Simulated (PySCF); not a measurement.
Excited-state calculation of C₄H₆N₂

The run: excited-state calculation of C₄H₆N₂ (1-methylpyrazole), SMILES Cn1cccn1. Method and program: TDDFT PBE0/def2-SVPD, vertical, gas phase, core orbitals frozen in the response (PySCF 2.14.0).

The geometry comes from this level: GFN2-xTB, MD frame at 625 fs, 200 K. It belongs to a series of runs on one base structure; here: MD frame at 625 fs, 200 K.

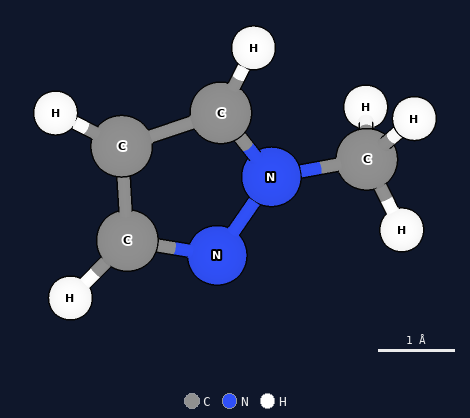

Figure 1. The structure (ball-and-stick view, seen at a tilt). Bond lengths as drawn: C–C 1.39 to 1.43 Å, C–H 1.05 to 1.13 Å, C–N 1.31 to 1.37 Å and N–N 1.33 Å.

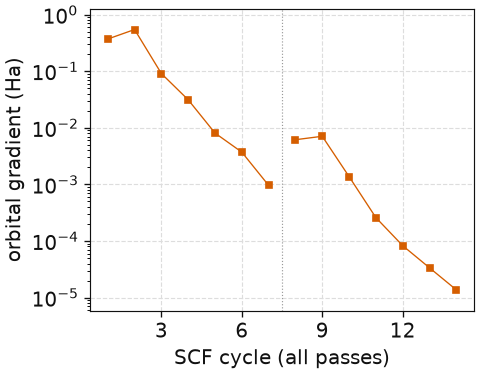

Figure 2. Convergence of the self-consistent field: orbital gradient against the SCF cycle. The dotted line marks the change from a coarse to the final integration grid. The first 7 cycles use a coarse grid, the final grid takes over at cycle 8, and the field converges after 14 cycles in all.

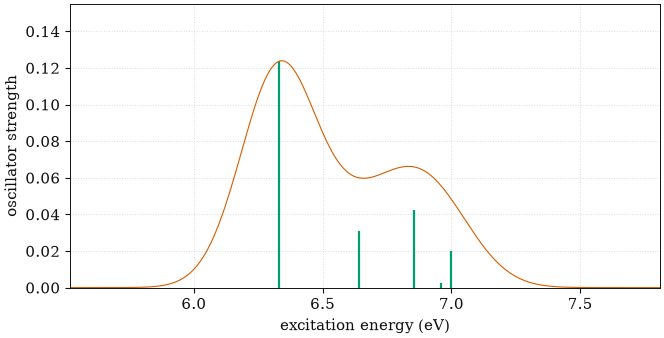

Figure 3. Computed excitations as sticks (degenerate states added up, dark ones marked on the axis), with a Gaussian envelope of 0.35 eV full width at half maximum, scaled to the tallest. Of the 5 states the lowest lies at 6.33 eV (f = 0.124); the strongest line is at 6.33 eV, or 196 nm (f = 0.124).

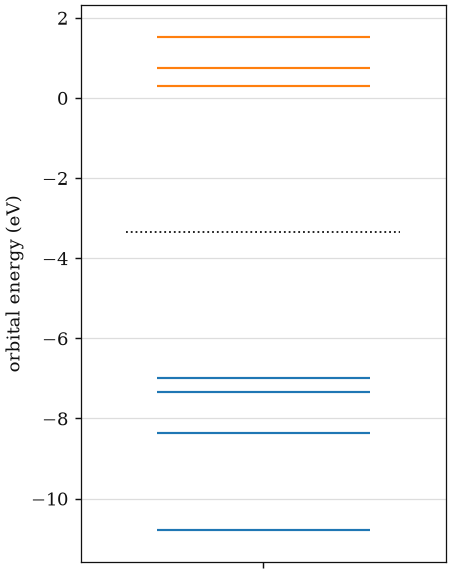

Figure 4. Orbital energies near the frontier; the dotted line parts filled from empty levels, and levels within 0.02 eV of each other stand side by side. Highest filled −6.99 eV, lowest empty 0.30 eV, 7.29 eV apart.

These pictures come from the run below.

The input
```
{"job": {"kind": "uv", "xc": "PBE0", "basis": "def2-SVPD", "nstates": 5, "ntriplets": 0}, "charge": 0, "multiplicity": 1}
C     -2.185000    -0.630800     0.930100
N     -0.908700    -0.297700     0.548800
C     -0.114800     0.532600     1.227900
C      1.155200     0.342500     0.707300
C      0.928300    -0.500100    -0.420900
N     -0.310400    -0.920500    -0.464300
H     -2.708500     0.251300     1.393900
H     -2.735700    -0.938700     0.070200
H     -2.185900    -1.376200     1.735200
H     -0.443600     1.115100     2.043100
H      2.091800     0.730400     1.024300
H      1.603700    -0.854100    -1.195300
```

The first line tells a small driver script what to run in PySCF; the rest is the geometry in Å.

Launch command:
```bash
OMP_NUM_THREADS=1 python <driver script> task.json out
```

What the program printed
```
coarse grid: 10192 points
cycle   1  E = -264.9498202903  dE =  1.173e+00  |g| = 3.690e-01  |ddm| = 5.930e+00
cycle   2  E = -264.9177405895  dE =  3.208e-02  |g| = 5.426e-01  |ddm| = 1.725e+00
cycle   3  E = -264.9836107888  dE = -6.587e-02  |g| = 9.059e-02  |ddm| = 8.559e-01
cycle   4  E = -264.9854414726  dE = -1.831e-03  |g| = 3.115e-02  |ddm| = 1.878e-01
cycle   5  E = -264.9856754190  dE = -2.339e-04  |g| = 8.055e-03  |ddm| = 7.318e-02
cycle   6  E = -264.9856862603  dE = -1.084e-05  |g| = 3.708e-03  |ddm| = 1.882e-02
cycle   7  E = -264.9856891593  dE = -2.899e-06  |g| = 9.596e-04  |ddm| = 1.013e-02
final grid: 99048 points
cycle   8  E = -265.0172707810  dE = -2.839e-05  |g| = 6.145e-03  |ddm| = 1.053e-01
cycle   9  E = -265.0172683285  dE =  2.453e-06  |g| = 7.066e-03  |ddm| = 2.882e-02
cycle  10  E = -265.0172805767  dE = -1.225e-05  |g| = 1.372e-03  |ddm| = 1.410e-02
cycle  11  E = -265.0172809966  dE = -4.199e-07  |g| = 2.587e-04  |ddm| = 2.263e-03
cycle  12  E = -265.0172810102  dE = -1.362e-08  |g| = 8.270e-05  |ddm| = 7.097e-04
cycle  13  E = -265.0172810116  dE = -1.399e-09  |g| = 3.356e-05  |ddm| = 2.046e-04
cycle  14  E = -265.0172810119  dE = -2.353e-10  |g| = 1.371e-05  |ddm| = 8.725e-05
converged SCF energy = -265.0172810119

Static polarisability (au): isotropic 59.115, principal 41.448 61.347 74.550

Singlet excitations
state   eV       nm        f      main configurations
  1   6.3314    195.8   0.12389   H->L 0.84
  2   6.6430    186.6   0.03112   H->L+1 0.97
  3   6.8534    180.9   0.04215   H-1->L 0.57, H-2->L 0.27
  4   6.9584    178.2   0.00231   H-1->L+1 0.95
  5   6.9978    177.2   0.01980   H-2->L 0.68, H-1->L 0.22
```

Results in brief

```csv
quantity,value
outcome,converged
total energy,−265.017281 hartree
HOMO,−6.99 eV
LUMO,0.30 eV
dipole moment,2.32 D
mean polarisability,59.11 a.u.
lowest excitation,6.33 eV
hardware,"1 CPU thread, shared host"
wall time,12 s
peak memory,0.77 GiB
```

Hardware: one thread of Arm Neoverse V2. The machine was shared with other jobs.
